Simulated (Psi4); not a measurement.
# C3H6O (allyl alcohol) at BLYP/cc-pVDZ

What is the vertical singlet–triplet gap of C3H6O (allyl alcohol) at BLYP/cc-pVDZ? The job is set up through a Python script.

Program for the calculation: Psi4 1.11.

2 further runs of the same task are left out: 2 set aside as unsound or not needed.

## Step 1: The structure to begin with

The species is C3H6O (10 atoms), meant as a singlet with charge 0. SMILES: `C=CCO`. The shape is that of a PBE0-D4/def2-TZVP optimisation. This is one conformer, not always the lowest.

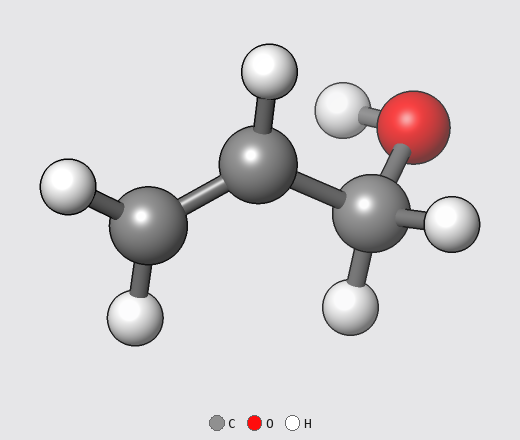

Viewed from a chosen angle; carbon grey, oxygen red, hydrogen white.

## Step 2: Energy and forces at BLYP/cc-pVDZ

Contents of c3h6o.xyz:

```xyz
10
C3H6O
C     -1.094380     0.947500     0.566230
C      0.141810     0.497060     0.404200
C      0.475240    -0.869750    -0.092820
O      1.288940    -0.832690    -1.250210
H     -1.954550     0.320230     0.350790
H     -1.295520     1.949720     0.926710
H      0.991940     1.141760     0.617410
H     -0.447940    -1.439200    -0.267630
H      1.060330    -1.413160     0.654980
H      0.834130    -0.301460    -1.909630
```

Contents of run.py:

```python
import psi4

psi4.set_memory('2200 MB')
psi4.set_num_threads(1)
psi4.core.set_output_file('psi4.out', False)

with open('c3h6o.xyz') as f:
    atoms = ''.join(f.readlines()[2:])
geom = psi4.geometry('0 1\n' + atoms + 'symmetry c1')

psi4.set_options({
    'reference': 'rks',
    'puream': True,
    'e_convergence': 1e-09,
    'd_convergence': 1e-08,
    'scf_type': 'pk',
    'dft_radial_points': 99,
    'dft_spherical_points': 590,
})

energy_value, wavefunction = psi4.gradient("blyp/cc-pVDZ", return_wfn=True)
psi4.oeprop(wavefunction, "WIBERG_LOWDIN_INDICES", "DIPOLE", "LOWDIN_CHARGES")
print('gradient / Eh bohr^-1')
print(energy_value.np.round(6))
print(f'energy = {wavefunction.energy():.10f} Eh')
```

Started as:

```console
$ python run.py
```

psi4.out, cut to the lines that bear on the results:

```text
[...]
  Running in c1 symmetry.
[...]
  Nuclear repulsion =  117.210421653679845
[...]
  Multiplicity = 1
[...]
  Nalpha       = 16
  Nbeta        = 16
[...]
    Number of basis functions: 86
[...]
   @RKS iter   1:  -192.58865944938941   -8.57855e-02   1.05425e-02 DIIS/ADIIS
[...]
   @RKS iter  12:  -193.03649292903640   -2.78533e-12   3.00563e-09 DIIS
[...]
    Orbital Energies [Eh]
    ---------------------
    Doubly Occupied:
       1A    -18.779144     2A     -9.965075     3A     -9.924241
       4A     -9.921763     5A     -0.920622     6A     -0.703228
       7A     -0.602263     8A     -0.502619     9A     -0.453879
      10A     -0.390030    11A     -0.386979    12A     -0.368067
      13A     -0.314609    14A     -0.271272    15A     -0.237068
      16A     -0.209410
[...]
  @RKS Final Energy:  -193.03649292903640
   => Energetics <=
    Nuclear Repulsion Energy =            117.2104216536798447
    One-Electron Energy =                -493.1522455152609155
    Two-Electron Energy =                 209.9466799621043265
    DFT Exchange-Correlation Energy =     -27.0413490295596901
    Empirical Dispersion Energy =           0.0000000000000000
    VV10 Nonlocal Energy =                  0.0000000000000000
    Total Energy =                       -193.0364929290363989
[...]
  -Total Gradient:
     Atom            X                  Y                   Z
    ------   -----------------  -----------------  -----------------
       1        0.012391611300    -0.005874091548    -0.002056936852
       2       -0.009957252111     0.004417667905    -0.000019515802
       3        0.002935832807    -0.001547094067    -0.000411663275
       4       -0.021507907344     0.010361552463     0.002136155238
       5        0.009006896041     0.006043936770     0.001897132145
       6        0.002572556830    -0.010366572557    -0.003519142101
       7       -0.008982652677    -0.006083354695    -0.001866860436
       8        0.010507159841     0.006683526897     0.000118705170
       9       -0.006166570064     0.006085770038    -0.007398958840
      10        0.009202868050    -0.009722833182     0.011117209189
[...]
 Multipole Moments:
 ------------------------------------------------------------------------------------
     Multipole            Electronic (a.u.)      Nuclear  (a.u.)        Total (a.u.)
 ------------------------------------------------------------------------------------
 L = 1.  Multiply by 2.5417464519 to convert [e a0] to [Debye]
 Dipole X            :          1.7072072           -2.1194046           -0.4121974
 Dipole Y            :         -0.5827037            0.8353505            0.2526469
 Dipole Z            :         -1.2371307            1.2249965           -0.0121342
 Magnitude           :                                                    0.4836159
[...]
```

Standard output:

```text
gradient / Eh bohr^-1
[[ 1.2392e-02 -5.8740e-03 -2.0570e-03]
 [-9.9570e-03  4.4180e-03 -2.0000e-05]
 [ 2.9360e-03 -1.5470e-03 -4.1200e-04]
 [-2.1508e-02  1.0362e-02  2.1360e-03]
 [ 9.0070e-03  6.0440e-03  1.8970e-03]
 [ 2.5730e-03 -1.0367e-02 -3.5190e-03]
 [-8.9830e-03 -6.0830e-03 -1.8670e-03]
 [ 1.0507e-02  6.6840e-03  1.1900e-04]
 [-6.1670e-03  6.0860e-03 -7.3990e-03]
 [ 9.2030e-03 -9.7230e-03  1.1117e-02]]
energy = -193.0364929290 Eh
```

Wall time 47 s (1 thread of Intel Xeon Platinum 8259CL at 2.50GHz (Skylake/Cascade Lake), shared host); peak memory 1 GiB.

## Step 3: The triplet at the same level

c3h6o.xyz is that of step 2.

Contents of run.py:

```python
import psi4

psi4.set_memory(2200000000)
psi4.set_num_threads(1)
psi4.core.set_output_file('output.dat', False)

with open('c3h6o.xyz') as f:
    atoms = ''.join(f.readlines()[2:])
m = psi4.geometry('0 3\n' + atoms + 'symmetry c1\nno_reorient\nno_com')

psi4.set_options({
    'reference': 'uks',
    'puream': True,
    'e_convergence': 1e-09,
    'd_convergence': 1e-08,
    'scf_type': 'pk',
    'dft_radial_points': 99,
    'dft_spherical_points': 590,
    'maxiter': 100,
})

e_tot = psi4.gradient('blyp/cc-pVDZ', molecule=m)
print('gradient / Eh bohr^-1')
print(e_tot.np.round(6))
```

Started as:

```console
$ python run.py
```

output.dat, cut to the lines that bear on the results:

```text
[...]
  Running in c1 symmetry.
[...]
  Nuclear repulsion =  117.210421653679845
[...]
  Multiplicity = 3
[...]
  Nalpha       = 17
  Nbeta        = 15
[...]
    Number of basis functions: 86
[...]
   @UKS iter   1:  -192.15202510233073    3.50849e-01   1.19874e-02 ADIIS/DIIS
[...]
   @UKS iter  17:  -192.86910132251185   -1.13687e-12   1.96266e-09 DIIS
[...]
   @S^2 Observed:                2.004873339E+00
[...]
  @UKS Final Energy:  -192.86910132251185
   => Energetics <=
    Nuclear Repulsion Energy =            117.2104216536798447
    One-Electron Energy =                -492.8238587571909761
    Two-Electron Energy =                 209.8221040558309483
    DFT Exchange-Correlation Energy =     -27.0777682748316515
    Empirical Dispersion Energy =           0.0000000000000000
    VV10 Nonlocal Energy =                  0.0000000000000000
    Total Energy =                       -192.8691013225118525
[...]
 Multipole Moments:
 ------------------------------------------------------------------------------------
     Multipole            Electronic (a.u.)      Nuclear  (a.u.)        Total (a.u.)
 ------------------------------------------------------------------------------------
 L = 1.  Multiply by 2.5417464519 to convert [e a0] to [Debye]
 Dipole X            :        -12.8471537           12.5400903           -0.3070634
 Dipole Y            :          5.6861793           -5.5837061            0.1024732
 Dipole Z            :          8.1364976           -8.2456121           -0.1091145
 Magnitude           :                                                    0.3416060
[...]
  -Total Gradient:
     Atom            X                  Y                   Z
    ------   -----------------  -----------------  -----------------
       1        0.175607930998    -0.064563478809    -0.025000463419
       2       -0.174231049557     0.068668361878     0.031416515328
       3        0.010348713247    -0.015111794146    -0.019330251631
       4       -0.027634714209     0.014845115483     0.006344331310
       5        0.009537482686     0.002798283819     0.002766227669
       6        0.004441559440    -0.007630909662    -0.005385239701
       7       -0.009292805091    -0.003798064303     0.000865539401
       8        0.009999783594     0.007478434393     0.001612428968
       9       -0.008804778508     0.011132618207    -0.006113794055
      10        0.010030375487    -0.013820065870     0.012821001596
[...]
```

On the terminal:

```text
gradient / Eh bohr^-1
[[ 0.175608 -0.064563 -0.025   ]
 [-0.174231  0.068668  0.031417]
 [ 0.010349 -0.015112 -0.01933 ]
 [-0.027635  0.014845  0.006344]
 [ 0.009537  0.002798  0.002766]
 [ 0.004442 -0.007631 -0.005385]
 [-0.009293 -0.003798  0.000866]
 [ 0.01      0.007478  0.001612]
 [-0.008805  0.011133 -0.006114]
 [ 0.01003  -0.01382   0.012821]]
```

Wall time 91 s (1 thread of Intel Xeon Platinum 8259CL at 2.50GHz (Skylake/Cascade Lake), shared host); peak memory 0.98 GiB.

## Step 4: Results

Level: BLYP/cc-pVDZ.

| quantity | value |
| --- | --- |
| singlet: total energy | -193.03649 Eh |
| singlet: dipole moment | 1.23 D |
| singlet: HOMO energy | -5.70 eV |
| singlet: LUMO energy | -0.64 eV |
| singlet: HOMO–LUMO gap | 5.06 eV |
| singlet: largest force on an atom | 1.233 eV/Å |
| triplet: total energy | -192.86910 Eh |
| triplet: dipole moment | 0.87 D |
| triplet: HOMO energy (highest over α and β) | -1.57 eV |
| triplet: ⟨S²⟩ | 2.005 |
| triplet: largest force on an atom | 9.765 eV/Å |
| vertical energy of the triplet above the singlet | 4.555 eV |

**Reading.** At this shape the triplet lies 4.55 eV (105 kcal/mol) above the singlet. The largest force (singlet) is 1.23 eV/Å: the shape isn't a stationary point for this species at this level.
